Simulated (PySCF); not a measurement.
```xyz
17

F    -2.6925    1.1728    0.9903
C    -1.3938    0.9849    0.6532
F    -0.8012    0.5467    1.7839
F    -0.9005    2.2279    0.4511
C    -1.2176    0.0746   -0.4978
Si   -1.3834   -1.8043   -0.0938
O     0.2002   -1.9618   -0.5588
Si    0.5941   -0.3957   -0.9549
O     1.7421    0.2028   -0.0292
Si    2.4658    0.7529    1.3395
H    -1.8286    0.4574   -1.3124
H    -1.5239   -2.1454    1.3090
H    -2.2333   -2.4972   -1.0477
H     0.9854   -0.2758   -2.3403
H     3.8834    0.5594    1.0424
H     2.0093   -0.0462    2.4721
H     2.0877    2.1591    1.4330
```

Geometry: GFN2-xTB.

Theory: PBE0/pcSseg-1, SCF density, gas phase, non-relativistic in PySCF.

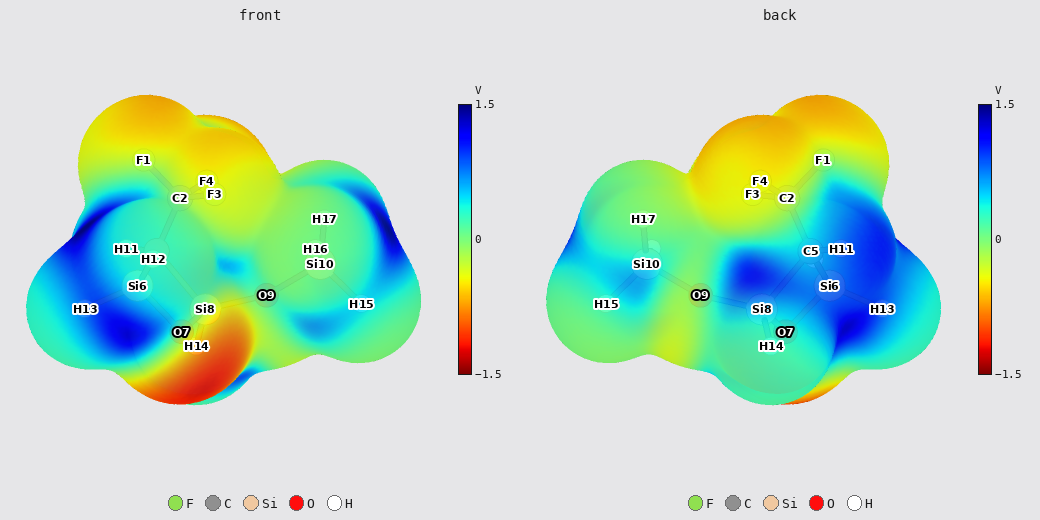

C2H7F3O2Si3. The electrostatic potential painted on the density surface at 0.001 e/bohr³, seen from the front and from behind; red is negative and blue positive.

### Describe the electrostatic potential map.

The most negative region (about −1.2 V) lies over O7, the most positive (about +1.4 V) over Si6 and Si10. O7 is a likely acceptor of a hydrogen bond.

Time and hardware: the PBE0/pcSseg-1 NMR shielding run behind this (17 atoms in its input) took 51 s on one thread of Arm Neoverse V2, with a peak memory of 1.1 GiB. The host was shared with other jobs, which can slow a run.
